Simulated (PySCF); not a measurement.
**C3H8GeS: core binding energies at several levels of theory**

Aim: compute the core binding energies of C3H8GeS (`[CH3][GeH2][C](C)=S`) at several levels, and see how far they spread and what each costs.

Programs: PySCF 2.14.0, with density-fitted response routines of our own. Each step states its level of theory. These are calculated values for one molecule in the gas phase, unless marked as measured. Atoms are numbered from 0 throughout.

### Step 1. The starting structure

13 atoms, charge 0, multiplicity 1; geometry from: GFN2-xTB. The atoms were then displaced at random by about 0.01 Å, so the start is not that level's minimum.

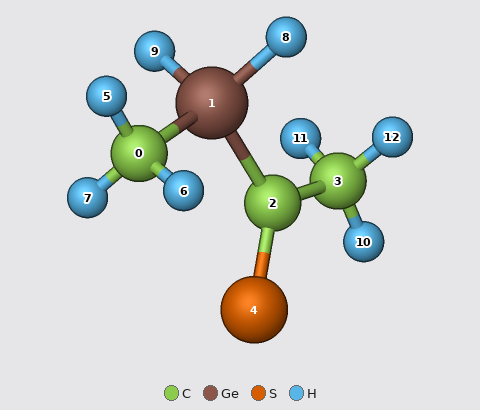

The starting geometry (carbon green, germanium brown, sulfur orange, hydrogen blue), atoms numbered.

### Step 2. Optimising the geometry at PBE0-D3(BJ)/def2-SVP

The job: settings as JSON, then the geometry in Å.

```
{"job": {"xc": "PBE0", "basis": "def2-SVP", "d3": "d3bj", "grid": 1, "shake": 0.01, "kind": "geom"}, "charge": 0, "multiplicity": 1}
C     -2.135100    -0.534180     0.714690
Ge    -0.781370     0.291830    -0.426340
C      1.008970    -0.205540     0.203090
C      2.243090     0.378350    -0.478380
S      1.191180    -1.234350     1.450130
H     -3.155680    -0.220590     0.379230
H     -2.016960    -0.191150     1.742100
H     -2.060370    -1.587150     0.674960
H     -0.851190     1.807840    -0.439480
H     -0.889800    -0.143320    -1.852850
H      3.135230    -0.006290    -0.055730
H      2.163040     0.153990    -1.535820
H      2.154770     1.473670    -0.385930
```

The run is started by

```sh
OMP_NUM_THREADS=1 python probes_run.py task.json out
```

The driver reads the jobs from task.json and runs them one after another.

Output:

```text
step   0  E = -2593.29087164  max force = 0.049288
step   1  E = -2593.29591890  max force = 0.010086
step   2  E = -2593.29655565  max force = 0.002270
step   3  E = -2593.29663694  max force = 0.000764
step   4  E = -2593.29666219  max force = 0.000807
step   5  E = -2593.29666872  max force = 0.000272
optimisation converged
```

It took 46 s on 1 thread of Arm Neoverse V1, shared host; peak memory 0.56 GiB.

Relaxation path:

```tsv
step	energy from step 0 (eV)	largest force component (eV/Å)
0	0.0000	2.5345
1	-0.1373	0.5186
2	-0.1547	0.1167
3	-0.1569	0.0393
4	-0.1576	0.0415
5	-0.1577	0.0140
```

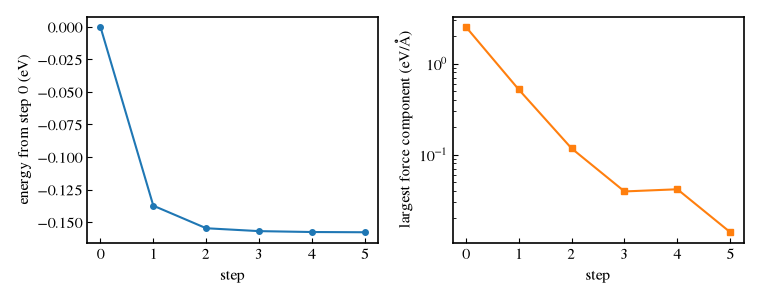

Energy and largest force along the relaxation.

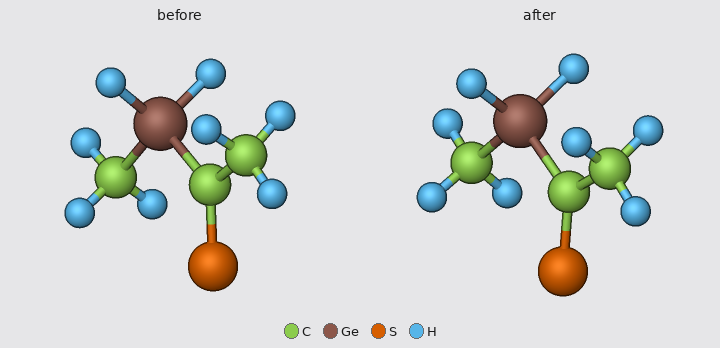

Before and after, at one scale.

Distances of close pairs at the start and the end, largest changes first:

```tsv
bond	before (Å)	after (Å)	change (Å)
Ge1–H9	1.495	1.546	+0.051
C0–H7	1.056	1.099	+0.042
C3–H10	1.059	1.099	+0.040
C2–C3	1.526	1.493	-0.033
Ge1–H8	1.518	1.546	+0.028
C3–H11	1.084	1.104	+0.020
C0–H5	1.119	1.099	-0.020
Ge1–C2	1.962	1.980	+0.018
```

The next job starts from the end point, and lists it.

```tsv
at the end point	value
rotational constants (GHz, main isotopes)	3.652, 1.765, 1.226
dipole moment (D)	1.63
```

### Step 3. Core-electron binding energies: SCAN, X2C

The job: settings as JSON, then the geometry in Å.

```
{"job": {"kind": "xps"}, "charge": 0, "multiplicity": 1}
C     -2.226431    -0.320690     0.526961
Ge    -0.708401     0.385573    -0.454226
C      0.979218    -0.302902     0.318935
C      2.255242     0.130206    -0.324496
S      0.927097    -1.295052     1.605638
H     -3.169920    -0.007791     0.057134
H     -2.202094     0.042080     1.563882
H     -2.174360    -1.417917     0.547135
H     -0.650712     1.929354    -0.396996
H     -0.743425    -0.026778    -1.943883
H      3.131796    -0.318182     0.164186
H      2.250493    -0.139021    -1.395329
H      2.338113     1.230891    -0.289622
```

With the program's defaults for keys left out, this is: delta-SCF UKS SCAN, pcX-2 on the ionised atom, pcseg-1 elsewhere, spin-free X2C.

Output:

```text
ground state, core basis on atom 0 (C), 158 functions
  cycle   1  E = -2612.14592269  |g| = 4.87e-01
  cycle   2  E = -2612.07336084  |g| = 6.87e-01
  cycle   3  E = -2612.19909490  |g| = 1.88e-01
  cycle   4  E = -2612.20906974  |g| = 6.49e-02
  cycle   5  E = -2612.21029425  |g| = 1.78e-02
  cycle   6  E = -2612.21037862  |g| = 5.23e-03
  cycle   7  E = -2612.21038578  |g| = 1.65e-03
  cycle   8  E = -2612.21038584  |g| = 2.60e-04
  E(ground) = -2612.36273424 Eh
hole in C 1s of atom 0
  cycle   1  E = -2600.96740276  |g| = 1.50e+00
  cycle   2  E = -2599.89142682  |g| = 1.96e+00
  cycle   3  E = -2601.44589620  |g| = 4.00e-01
  cycle   4  E = -2601.46137019  |g| = 3.31e-01
  cycle   5  E = -2601.52002833  |g| = 1.95e-01
  cycle   6  E = -2601.54146641  |g| = 5.27e-02
  cycle   7  E = -2601.54301521  |g| = 8.90e-03
  cycle   8  E = -2601.54306405  |g| = 3.59e-03
  cycle   9  E = -2601.54307356  |g| = 1.62e-03
  cycle  10  E = -2601.54307755  |g| = 6.60e-04
  cycle  11  E = -2601.54307679  |g| = 2.51e-04
  E(ion) = -2601.69461612 Eh   <S^2> = 0.7683   hole on atom = 1.000   binding energy = 290.294 eV
ground state, core basis on atom 2 (C), 158 functions
  cycle   1  E = -2612.21227939  |g| = 5.69e-02
  cycle   2  E = -2612.21223508  |g| = 1.89e-02
  cycle   3  E = -2612.21201819  |g| = 3.32e-02
  cycle   4  E = -2612.21230552  |g| = 9.77e-03
  cycle   5  E = -2612.21233831  |g| = 8.18e-04
  cycle   6  E = -2612.21233994  |g| = 1.86e-04
  E(ground) = -2612.36437242 Eh
hole in C 1s of atom 2
  cycle   1  E = -2600.88782487  |g| = 1.52e+00
  cycle   2  E = -2598.62095117  |g| = 2.52e+00
  cycle   3  E = -2601.36405578  |g| = 4.78e-01
  cycle   4  E = -2601.11226697  |g| = 5.93e-01
  cycle   5  E = -2601.43467449  |g| = 2.81e-01
  cycle   6  E = -2601.48635930  |g| = 1.25e-01
  cycle   7  E = -2601.49542263  |g| = 5.20e-02
  cycle   8  E = -2601.49797655  |g| = 2.05e-02
  cycle   9  E = -2601.49868586  |g| = 1.11e-02
  cycle  10  E = -2601.49897946  |g| = 6.55e-03
  cycle  11  E = -2601.49904779  |g| = 3.57e-03
  cycle  12  E = -2601.49905383  |g| = 1.79e-03
  cycle  13  E = -2601.49905983  |g| = 7.29e-04
  cycle  14  E = -2601.49905939  |g| = 3.97e-04
  E(ion) = -2601.65247646 Eh   <S^2> = 0.9991   hole on atom = 1.000   binding energy = 291.486 eV
ground state, core basis on atom 3 (C), 158 functions
  cycle   1  E = -2612.20883636  |g| = 5.73e-02
  cycle   2  E = -2612.20872043  |g| = 2.59e-02
  cycle   3  E = -2612.20837998  |g| = 4.18e-02
  cycle   4  E = -2612.20885526  |g| = 1.22e-02
  cycle   5  E = -2612.20889685  |g| = 3.83e-04
  cycle   6  E = -2612.20889739  |g| = 1.15e-04
  E(ground) = -2612.36166156 Eh
hole in C 1s of atom 3
  cycle   1  E = -2600.94589855  |g| = 1.51e+00
  cycle   2  E = -2599.66601777  |g| = 2.12e+00
  cycle   3  E = -2601.15909881  |g| = 7.35e-01
  cycle   4  E = -2601.24679025  |g| = 6.69e-01
  cycle   5  E = -2601.51052823  |g| = 7.65e-02
  cycle   6  E = -2601.51275533  |g| = 3.06e-02
  cycle   7  E = -2601.51338898  |g| = 9.94e-03
  cycle   8  E = -2601.51346130  |g| = 3.44e-03
  cycle   9  E = -2601.51347364  |g| = 1.27e-03
  cycle  10  E = -2601.51347239  |g| = 6.30e-04
  cycle  11  E = -2601.51347459  |g| = 3.47e-04
  E(ion) = -2601.66544718 Eh   <S^2> = 0.7682   hole on atom = 1.000   binding energy = 291.059 eV
ground state, core basis on atom 4 (S), 169 functions
  cycle   1  E = -2612.35641572  |g| = 4.07e-01
  cycle   2  E = -2612.35226518  |g| = 1.24e-01
  cycle   3  E = -2612.32380595  |g| = 3.35e-01
  cycle   4  E = -2612.35713425  |g| = 1.33e-02
  cycle   5  E = -2612.35718375  |g| = 4.46e-03
  cycle   6  E = -2612.35718602  |g| = 1.31e-03
  cycle   7  E = -2612.35718758  |g| = 5.02e-04
  cycle   8  E = -2612.35718819  |g| = 9.59e-05
  E(ground) = -2612.49557318 Eh
hole in S 1s of atom 4
  cycle   1  E = -2520.13690121  |g| = 5.08e+00
  cycle   2  E = -2519.73475426  |g| = 2.38e+00
  cycle   3  E = -2516.35369927  |g| = 2.16e+00
  cycle   4  E = -2521.24857098  |g| = 4.05e-01
  cycle   5  E = -2521.20565810  |g| = 5.44e-01
  cycle   6  E = -2521.35610229  |g| = 1.21e-01
  cycle   7  E = -2521.36412537  |g| = 2.97e-02
  cycle   8  E = -2521.36454926  |g| = 1.02e-02
  cycle   9  E = -2521.36459926  |g| = 3.65e-03
  cycle  10  E = -2521.36460592  |g| = 8.72e-04
  cycle  11  E = -2521.36460758  |g| = 3.28e-04
  E(ion) = -2521.49449744 Eh   <S^2> = 0.7517   hole on atom = 1.000   binding energy = 2476.265 eV
hole in S 2p of atom 4
  cycle   1  E = -2605.69757327  |g| = 1.52e+00
  cycle   2  E = -2605.07938110  |g| = 1.50e+00
  cycle   3  E = -2605.96089127  |g| = 4.85e-01
  cycle   4  E = -2606.13854176  |g| = 1.34e-01
  cycle   5  E = -2606.14470370  |g| = 9.18e-02
  cycle   6  E = -2606.14873766  |g| = 3.55e-02
  cycle   7  E = -2606.14934695  |g| = 1.52e-02
  cycle   8  E = -2606.14949279  |g| = 3.20e-03
  cycle   9  E = -2606.14949753  |g| = 1.17e-03
  cycle  10  E = -2606.14949998  |g| = 7.48e-04
  cycle  11  E = -2606.14949860  |g| = 2.76e-04
  E(ion) = -2606.29590444 Eh   <S^2> = 0.7536   hole on atom = 1.001   binding energy = 168.702 eV
  2p3/2 = 168.499 eV   2p1/2 = 169.753 eV
```

It took 36 s on 1 thread of Arm Neoverse V1, shared host; peak memory 0.6 GiB.

Binding energies by hole, beside the orbital energy of the ground state; the difference holds orbital relaxation and, for a density functional, its self-interaction error:

```tsv
hole	stands for	environment	ΔSCF (eV; 2p as the shell's mean)	−ε (eV)	⟨S²⟩
C1s on C0	C0	methyl carbon bonded to Ge	290.29	273.6	0.768
C1s on C2	C2	thiocarbonyl carbon	291.49 (doubtful)	275.8	0.999
C1s on C3	C3	methyl carbon	291.06	274.1	0.768
S1s on S4	S4	thione sulfur	2476.27	2414.5	0.752
S2p on S4	S4	thione sulfur	168.92	157.6	0.754
```

Doubtful: the ion did not converge, its hole moved, or its ⟨S²⟩ is well above 0.75.

With the spin-orbit splitting: S4 2p3/2 168.50, 2p1/2 169.75 eV. The table gives each 2p level as the mean over the whole 2p shell (two parts 2p3/2, one part 2p1/2), which differs a little from the single hole in the log.

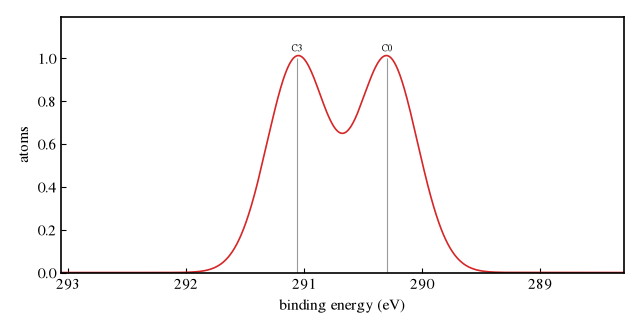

The C1s photoelectron lines, weighted by the number of atoms. Only 2 of the 3 C atoms are covered by sound results. Lines are broadened to a width of 0.60 eV (Gaussian).

### Step 4. X-ray photoelectron lines: B3LYP, X2C

Same as in step 3 but for these lines:

```diff
@@ -1,2 +1,2 @@
-{"job": {"kind": "xps"}, "charge": 0, "multiplicity": 1}
+{"job": {"kind": "xps", "xc": "B3LYP"}, "charge": 0, "multiplicity": 1}
 C     -2.226431    -0.320690     0.526961
```

Method: delta-SCF UKS B3LYP, pcX-2 on the ionised atom, pcseg-1 elsewhere, spin-free X2C.

Output:

```text
ground state, core basis on atom 0 (C), 158 functions
  cycle   1  E = -2612.31192908  |g| = 4.39e-01
  cycle   2  E = -2612.23525714  |g| = 6.75e-01
  cycle   3  E = -2612.35690937  |g| = 1.82e-01
  cycle   4  E = -2612.36608280  |g| = 3.85e-02
  cycle   5  E = -2612.36648352  |g| = 9.54e-03
  cycle   6  E = -2612.36650660  |g| = 2.21e-03
  cycle   7  E = -2612.36650723  |g| = 2.81e-04
  E(ground) = -2612.36975963 Eh
hole in C 1s of atom 0
  cycle   1  E = -2601.12785379  |g| = 1.51e+00
  cycle   2  E = -2600.55154777  |g| = 1.76e+00
  cycle   3  E = -2601.66390333  |g| = 2.66e-01
  cycle   4  E = -2601.69251823  |g| = 7.96e-02
  cycle   5  E = -2601.69525547  |g| = 4.25e-02
  cycle   6  E = -2601.69603730  |g| = 1.81e-02
  cycle   7  E = -2601.69624691  |g| = 2.75e-03
  cycle   8  E = -2601.69625196  |g| = 8.50e-04
  cycle   9  E = -2601.69625477  |g| = 4.18e-04
  E(ion) = -2601.69950234 Eh   <S^2> = 0.7603   hole on atom = 1.000   binding energy = 290.352 eV
ground state, core basis on atom 2 (C), 158 functions
  cycle   1  E = -2612.36720385  |g| = 4.49e-02
  cycle   2  E = -2612.36669924  |g| = 4.79e-02
  cycle   3  E = -2612.36707714  |g| = 3.03e-02
  cycle   4  E = -2612.36733213  |g| = 3.96e-03
  cycle   5  E = -2612.36733478  |g| = 2.51e-04
  E(ground) = -2612.37071687 Eh
hole in C 1s of atom 2
  cycle   1  E = -2601.05366613  |g| = 1.53e+00
  cycle   2  E = -2599.54091888  |g| = 2.31e+00
  cycle   3  E = -2601.48702071  |g| = 5.53e-01
  cycle   4  E = -2601.55475382  |g| = 3.98e-01
  cycle   5  E = -2601.64918957  |g| = 6.67e-02
  cycle   6  E = -2601.65199305  |g| = 1.58e-02
  cycle   7  E = -2601.65230860  |g| = 8.16e-03
  cycle   8  E = -2601.65248193  |g| = 5.32e-03
  cycle   9  E = -2601.65276022  |g| = 3.72e-03
  cycle  10  E = -2601.65282088  |g| = 1.63e-03
  cycle  11  E = -2601.65282120  |g| = 6.34e-04
  cycle  12  E = -2601.65282274  |g| = 1.12e-04
  E(ion) = -2601.65619152 Eh   <S^2> = 0.8575   hole on atom = 1.000   binding energy = 291.557 eV
ground state, core basis on atom 3 (C), 158 functions
  cycle   1  E = -2612.36509821  |g| = 4.50e-02
  cycle   2  E = -2612.36490790  |g| = 3.36e-02
  cycle   3  E = -2612.36495185  |g| = 2.94e-02
  cycle   4  E = -2612.36517821  |g| = 8.06e-03
  cycle   5  E = -2612.36519397  |g| = 3.92e-04
  E(ground) = -2612.36871338 Eh
hole in C 1s of atom 3
  cycle   1  E = -2601.10713676  |g| = 1.51e+00
  cycle   2  E = -2600.24329763  |g| = 1.93e+00
  cycle   3  E = -2601.47766560  |g| = 5.60e-01
  cycle   4  E = -2601.51161389  |g| = 5.26e-01
  cycle   5  E = -2601.66508809  |g| = 4.19e-02
  cycle   6  E = -2601.66584585  |g| = 1.69e-02
  cycle   7  E = -2601.66603536  |g| = 3.71e-03
  cycle   8  E = -2601.66604440  |g| = 1.33e-03
  cycle   9  E = -2601.66604644  |g| = 6.81e-04
  cycle  10  E = -2601.66604643  |g| = 2.93e-04
  E(ion) = -2601.66951289 Eh   <S^2> = 0.7601   hole on atom = 1.000   binding energy = 291.140 eV
ground state, core basis on atom 4 (S), 169 functions
  cycle   1  E = -2612.50116824  |g| = 2.25e-01
  cycle   2  E = -2612.50129802  |g| = 4.13e-02
  cycle   3  E = -2612.50133230  |g| = 2.54e-02
  cycle   4  E = -2612.50144715  |g| = 5.72e-03
  cycle   5  E = -2612.50145944  |g| = 7.89e-04
  cycle   6  E = -2612.50145918  |g| = 4.18e-04
  E(ground) = -2612.50501567 Eh
hole in S 1s of atom 4
  cycle   1  E = -2520.35800076  |g| = 5.14e+00
  cycle   2  E = -2520.49028876  |g| = 2.25e+00
  cycle   3  E = -2520.69260349  |g| = 1.19e+00
  cycle   4  E = -2521.42725555  |g| = 5.05e-01
  cycle   5  E = -2521.51159412  |g| = 3.21e-01
  cycle   6  E = -2521.57430481  |g| = 4.98e-02
  cycle   7  E = -2521.57556729  |g| = 1.96e-02
  cycle   8  E = -2521.57576255  |g| = 3.76e-03
  cycle   9  E = -2521.57577149  |g| = 1.39e-03
  cycle  10  E = -2521.57577269  |g| = 4.13e-04
  E(ion) = -2521.57929366 Eh   <S^2> = 0.7521   hole on atom = 1.000   binding energy = 2474.215 eV
hole in S 2p of atom 4
  cycle   1  E = -2605.86543299  |g| = 1.52e+00
  cycle   2  E = -2605.67613997  |g| = 1.31e+00
  cycle   3  E = -2606.24218640  |g| = 3.02e-01
  cycle   4  E = -2606.29589699  |g| = 1.49e-01
  cycle   5  E = -2606.30502354  |g| = 8.02e-02
  cycle   6  E = -2606.30879904  |g| = 1.41e-02
  cycle   7  E = -2606.30889526  |g| = 3.13e-03
  cycle   8  E = -2606.30890079  |g| = 9.83e-04
  cycle   9  E = -2606.30890061  |g| = 2.73e-04
  E(ion) = -2606.31242345 Eh   <S^2> = 0.7519   hole on atom = 1.001   binding energy = 168.509 eV
  2p3/2 = 168.242 eV   2p1/2 = 169.475 eV
```

Run time: 51 s. Hardware: 1 thread of Arm Neoverse V1, shared host; peak memory 0.66 GiB.

Binding energies by hole, beside the orbital energy of the ground state; the difference holds orbital relaxation and, for a density functional, its self-interaction error:

```tsv
hole	stands for	environment	ΔSCF (eV; 2p as the shell's mean)	−ε (eV)	⟨S²⟩
C1s on C0	C0	methyl carbon bonded to Ge	290.35	276.9	0.760
C1s on C2	C2	thiocarbonyl carbon	291.56 (doubtful)	279.0	0.857
C1s on C3	C3	methyl carbon	291.14	277.4	0.760
S1s on S4	S4	thione sulfur	2474.21	2424.7	0.752
S2p on S4	S4	thione sulfur	168.65	159.9	0.752
```

Doubtful: the ion did not converge, its hole moved, or its ⟨S²⟩ is well above 0.75.

With the spin-orbit splitting: S4 2p3/2 168.24, 2p1/2 169.47 eV. The table gives each 2p level as the mean over the whole 2p shell (two parts 2p3/2, one part 2p1/2), which differs a little from the single hole in the log.

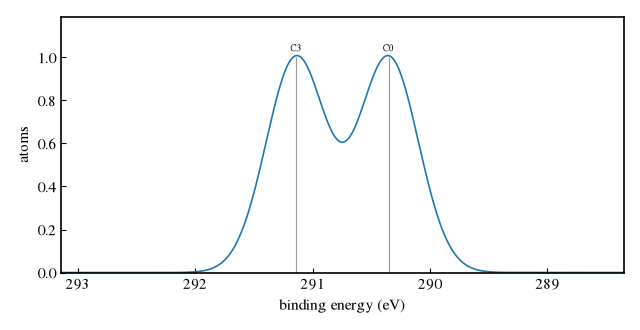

The C1s photoelectron lines, weighted by the number of atoms. Only 2 of the 3 C atoms are covered by sound results. Lines are broadened to a width of 0.60 eV (Gaussian).

### Step 5. Core holes by ΔSCF: PBE0, X2C

Same as in step 4 but for these lines:

```diff
@@ -1,2 +1,2 @@
-{"job": {"kind": "xps", "xc": "B3LYP"}, "charge": 0, "multiplicity": 1}
+{"job": {"kind": "xps", "xc": "PBE0"}, "charge": 0, "multiplicity": 1}
 C     -2.226431    -0.320690     0.526961
```

Method: delta-SCF UKS PBE0, pcX-2 on the ionised atom, pcseg-1 elsewhere, spin-free X2C.

Output:

```text
ground state, core basis on atom 0 (C), 158 functions
  cycle   1  E = -2611.69008906  |g| = 4.01e-01
  cycle   2  E = -2611.62293041  |g| = 6.31e-01
  cycle   3  E = -2611.73085301  |g| = 1.52e-01
  cycle   4  E = -2611.73712659  |g| = 3.22e-02
  cycle   5  E = -2611.73740817  |g| = 7.07e-03
  cycle   6  E = -2611.73742033  |g| = 1.71e-03
  cycle   7  E = -2611.73741928  |g| = 2.96e-04
  E(ground) = -2611.73989418 Eh
hole in C 1s of atom 0
  cycle   1  E = -2600.51889503  |g| = 1.51e+00
  cycle   2  E = -2600.12814969  |g| = 1.61e+00
  cycle   3  E = -2601.05982065  |g| = 2.47e-01
  cycle   4  E = -2601.08380073  |g| = 7.30e-02
  cycle   5  E = -2601.08539060  |g| = 4.91e-02
  cycle   6  E = -2601.08669315  |g| = 1.00e-02
  cycle   7  E = -2601.08675877  |g| = 2.43e-03
  cycle   8  E = -2601.08676558  |g| = 7.87e-04
  cycle   9  E = -2601.08676598  |g| = 2.11e-04
  E(ion) = -2601.08923848 Eh   <S^2> = 0.7635   hole on atom = 1.000   binding energy = 289.819 eV
ground state, core basis on atom 2 (C), 158 functions
  cycle   1  E = -2611.73922822  |g| = 6.09e-02
  cycle   2  E = -2611.73882334  |g| = 4.50e-02
  cycle   3  E = -2611.73887976  |g| = 4.23e-02
  cycle   4  E = -2611.73937505  |g| = 5.28e-03
  cycle   5  E = -2611.73938273  |g| = 2.67e-04
  E(ground) = -2611.74201416 Eh
hole in C 1s of atom 2
  cycle   1  E = -2600.44026127  |g| = 1.53e+00
  cycle   2  E = -2599.13953462  |g| = 2.18e+00
  cycle   3  E = -2600.88350866  |g| = 5.36e-01
  cycle   4  E = -2600.96696230  |g| = 3.42e-01
  cycle   5  E = -2601.03667742  |g| = 5.76e-02
  cycle   6  E = -2601.03887122  |g| = 1.54e-02
  cycle   7  E = -2601.03933680  |g| = 9.49e-03
  cycle   8  E = -2601.03969452  |g| = 7.33e-03
  cycle   9  E = -2601.04035400  |g| = 5.01e-03
  cycle  10  E = -2601.04041929  |g| = 1.57e-03
  cycle  11  E = -2601.04041977  |g| = 4.65e-04
  E(ion) = -2601.04307142 Eh   <S^2> = 0.9293   hole on atom = 1.000   binding energy = 291.133 eV
ground state, core basis on atom 3 (C), 158 functions
  cycle   1  E = -2611.73598566  |g| = 6.05e-02
  cycle   2  E = -2611.73578907  |g| = 3.42e-02
  cycle   3  E = -2611.73568953  |g| = 3.81e-02
  cycle   4  E = -2611.73607898  |g| = 6.69e-03
  cycle   5  E = -2611.73609415  |g| = 3.16e-04
  E(ground) = -2611.73882404 Eh
hole in C 1s of atom 3
  cycle   1  E = -2600.49938266  |g| = 1.51e+00
  cycle   2  E = -2599.85297113  |g| = 1.77e+00
  cycle   3  E = -2600.90357083  |g| = 5.11e-01
  cycle   4  E = -2600.94524503  |g| = 4.49e-01
  cycle   5  E = -2601.05672724  |g| = 3.43e-02
  cycle   6  E = -2601.05725122  |g| = 1.30e-02
  cycle   7  E = -2601.05736819  |g| = 2.92e-03
  cycle   8  E = -2601.05737534  |g| = 1.26e-03
  cycle   9  E = -2601.05737776  |g| = 6.98e-04
  cycle  10  E = -2601.05737824  |g| = 2.67e-04
  E(ion) = -2601.06007022 Eh   <S^2> = 0.7632   hole on atom = 1.000   binding energy = 290.584 eV
ground state, core basis on atom 4 (S), 169 functions
  cycle   1  E = -2611.87237137  |g| = 2.79e-01
  cycle   2  E = -2611.87247156  |g| = 3.41e-02
  cycle   3  E = -2611.87245711  |g| = 2.60e-02
  cycle   4  E = -2611.87258002  |g| = 8.35e-03
  cycle   5  E = -2611.87259981  |g| = 3.05e-03
  cycle   6  E = -2611.87260157  |g| = 1.92e-04
  E(ground) = -2611.87548732 Eh
hole in S 1s of atom 4
  cycle   1  E = -2519.75210294  |g| = 5.13e+00
  cycle   2  E = -2520.06929610  |g| = 2.10e+00
  cycle   3  E = -2520.32937343  |g| = 1.03e+00
  cycle   4  E = -2520.85063846  |g| = 4.57e-01
  cycle   5  E = -2520.94064840  |g| = 2.19e-01
  cycle   6  E = -2520.96976793  |g| = 3.84e-02
  cycle   7  E = -2520.97046924  |g| = 1.43e-02
  cycle   8  E = -2520.97057637  |g| = 2.37e-03
  cycle   9  E = -2520.97057975  |g| = 8.95e-04
  cycle  10  E = -2520.97058147  |g| = 3.07e-04
  E(ion) = -2520.97343074 Eh   <S^2> = 0.7522   hole on atom = 1.000   binding energy = 2473.571 eV
hole in S 2p of atom 4
  cycle   1  E = -2605.24336874  |g| = 1.52e+00
  cycle   2  E = -2605.16773339  |g| = 1.21e+00
  cycle   3  E = -2605.63404709  |g| = 2.75e-01
  cycle   4  E = -2605.67552124  |g| = 1.43e-01
  cycle   5  E = -2605.68450203  |g| = 6.50e-02
  cycle   6  E = -2605.68703850  |g| = 1.12e-02
  cycle   7  E = -2605.68710015  |g| = 2.54e-03
  cycle   8  E = -2605.68710379  |g| = 7.71e-04
  cycle   9  E = -2605.68710333  |g| = 2.18e-04
  E(ion) = -2605.68995082 Eh   <S^2> = 0.7522   hole on atom = 1.001   binding energy = 168.317 eV
  2p3/2 = 168.047 eV   2p1/2 = 169.276 eV
```

Run time: 48 s. Hardware: 1 thread of Arm Neoverse V1, shared host; peak memory 0.75 GiB.

The holes in one table. −ε is the ground-state orbital energy:

```tsv
hole	stands for	environment	ΔSCF (eV; 2p as the shell's mean)	−ε (eV)	⟨S²⟩
C1s on C0	C0	methyl carbon bonded to Ge	289.82	278.3	0.764
C1s on C2	C2	thiocarbonyl carbon	291.13 (doubtful)	280.5	0.929
C1s on C3	C3	methyl carbon	290.58	278.8	0.763
S1s on S4	S4	thione sulfur	2473.57	2429.4	0.752
S2p on S4	S4	thione sulfur	168.46	161.1	0.752
```

Doubtful: the ion did not converge, its hole moved, or its ⟨S²⟩ is well above 0.75.

With the spin-orbit splitting: S4 2p3/2 168.05, 2p1/2 169.28 eV. The table gives each 2p level as the mean over the whole 2p shell (two parts 2p3/2, one part 2p1/2), which differs a little from the single hole in the log.

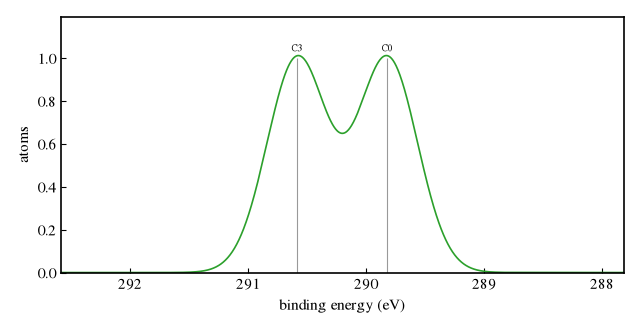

The C1s photoelectron lines, weighted by the number of atoms. Only 2 of the 3 C atoms are covered by sound results. Lines are broadened to a width of 0.60 eV (Gaussian).

[end of part 1 of 3]
